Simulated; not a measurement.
Input of the run:

```
crystal:
  lattice:
    - [2.1581899739, 1.2460315646, 9.1318764771]
    - [-2.1581899739, 1.2460315646, 9.1318764771]
    - [0.0, -2.4920631226, 9.131876478]
  atoms:
    - { symbol: Lu, position: [0.5105990365, 0.5105990365, 0.5105990365] }
    - { symbol: Tl, position: [0.9968549933, 0.9968549933, 0.9968549933] }
    - { symbol: Se, position: [0.1389711374, 0.1389711374, 0.1389711374] }
    - { symbol: Se, position: [0.6035738328, 0.6035738328, 0.6035738328] }
kpoints:
  mp_grid: { grid: [8, 8, 8] }
  band_path:
    path:
      - [0.0, 0.0, 0.0]
      - [-0.5, -0.5, -0.5]
      - [-0.5, -0.1790788097, -0.8209211903]
      - [-0.1790788097, 0.1790788097, -0.5]
      - [0.0, 0.0, -0.5]
      - [0.0, 0.3395394048, -0.3395394048]
      - [-0.3395394048, 0.0, -0.6604605952]
      - [-0.5, 0.0, -0.5]
    npoints: 1
hamiltonian:
  xc: r2scan
  dispersion: rvv10
scf:
  occupations: { method: fermi_dirac, width: 0.03 }
  n_extra_bands: 5
output:
  forces: true
  stress: true
  eigenvalues: true
  write_density: true
  write_potential: true
  elf: true
  volumetric_format: npy
```

Launched with:
```bash
dft run input.yaml --threads 2 --pin off --max-ram 2211MiB --backend cpu --events-out ev --progress --plain --runs-dir out
```

Predict the main features of the density of states.

There is a gap; over the k points computed it is 2.37 eV (indirect; the smallest direct gap is 2.57 eV). The upper group of valence states starts about 4.9 eV under the valence-band top (which lies at −1.2 eV on this axis), with a gap beneath it; it holds about 28 electrons a cell.

Spin-orbit coupling is left out, which matters for Tl and Lu.

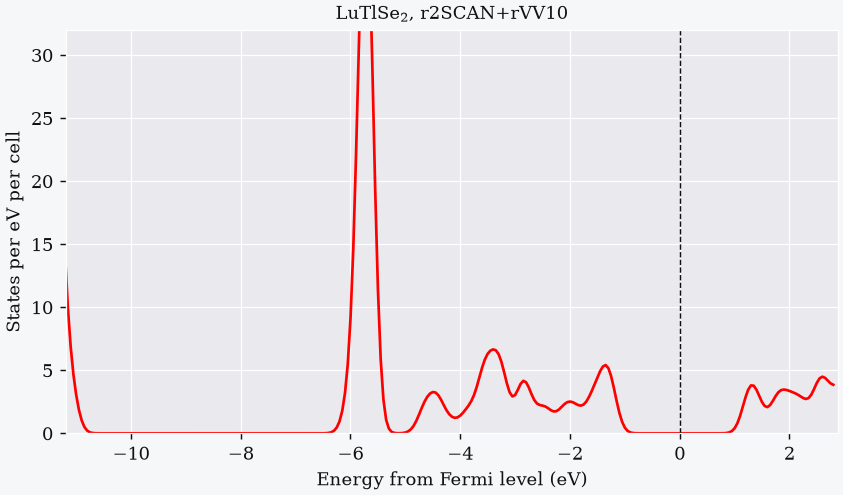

Density of states. Energies are counted from the Fermi level. The curve is built from the levels of the k mesh with Gaussians 0.3 eV wide, which also blur the band edges.

Time and hardware: the r2SCAN+rVV10 single point behind this (4 atoms in its input) took 74 s of wall time on 2 threads of Arm Neoverse V2, with a peak memory of 1 GiB. The host was shared, and the program was a development build.
